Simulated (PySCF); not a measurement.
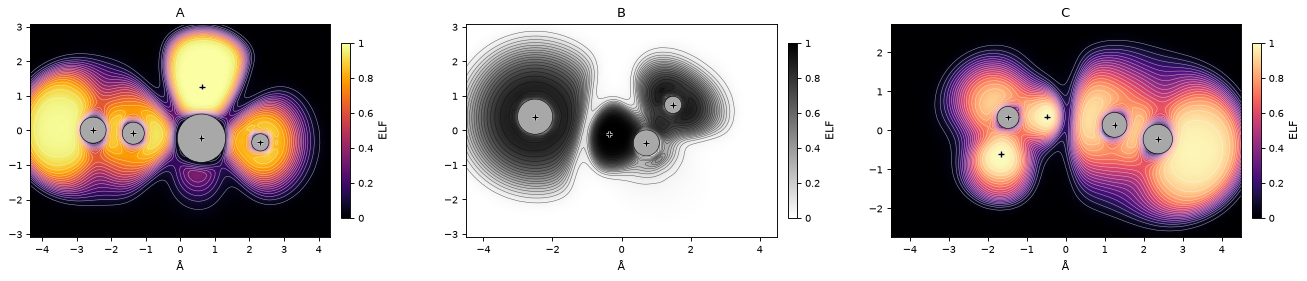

The ELF of 3 systems, each on a plane through atoms (crosses mark nuclei in the plane; grey discs cover the cores).

Computed with PySCF 2.14.0, wB97M-D3(BJ)/def2-TZVPD, SCF density, gas phase.

System 1: H2O···CN (charge −1), the molecular plane. Geometry: PBE0-D3(BJ)/def2-TZVPD.

```xyz
5

O     0.1445    0.2969   -0.4437
H     0.9143   -0.0629    0.0008
H    -0.5691   -0.3528   -0.1852
C    -2.1606   -2.5366    0.8691
N    -1.6367   -1.6089    0.3903
```

System 2: CHF3···Cl (SMILES FC(F)F.[Cl-]) (charge −1), the plane of atoms F4, C2 and H5. Geometry: PBE0-D3(BJ)/def2-SVPD.

| atom | x (Å) | y (Å) | z (Å) |
| --- | --- | --- | --- |
| F | 1.1381 | -0.5685 | -0.5015 |
| C | -0.0035 | 0.0524 | -0.1491 |
| F | -0.8003 | -0.8831 | 0.4010 |
| F | -0.5993 | 0.4497 | -1.2890 |
| H | 0.1809 | 0.9050 | 0.5453 |
| Cl | 0.5395 | 2.5905 | 1.9045 |

System 3: CH3FNSi (charge −1), the plane of atoms H5, Si1 and N7. Geometry: PBE0-D3(BJ)/def2-TZVPD.

```yaml
atoms:
  - { symbol: Si, position_ang: [0.4170, 0.1209, -0.0483] }
  - { symbol: F, position_ang: [-0.8340, -1.0103, 0.2119] }
  - { symbol: H, position_ang: [-0.2274, 1.1557, 0.8132] }
  - { symbol: H, position_ang: [0.1980, 0.1512, -1.5244] }
  - { symbol: H, position_ang: [1.4597, -0.7788, 0.5279] }
  - { symbol: C, position_ang: [2.7280, 2.1986, -0.5169] }
  - { symbol: N, position_ang: [1.8697, 1.4281, -0.3466] }
```

Match each panel to its system.

Answer. Panel A is system 3, CH3FNSi: the plane holds Si, F, H, C and N. C–N (1.17 Å): the ELF peaks at about 0.90 between the atoms; a multiple bond. Panel B is system 2, CHF3···Cl: the plane holds C, F, H and Cl. Cl6···H5 (2.19 Å): the ELF dips to about 0.15 between them. Panel C is system 1, H2O···CN: the plane holds O, H, C and N. N5···H3 (1.75 Å): the ELF dips to about 0.20 between them; by its geometry a hydrogen bond between the two molecules, with no shared pair.

Timing: 3 timed runs behind this (inputs of 5 to 7 atoms) needed 8.8 to 76 s of wall time each, on one thread of various AMD EPYC, Arm Neoverse and Intel Xeon processors. The hosts were shared with other jobs.
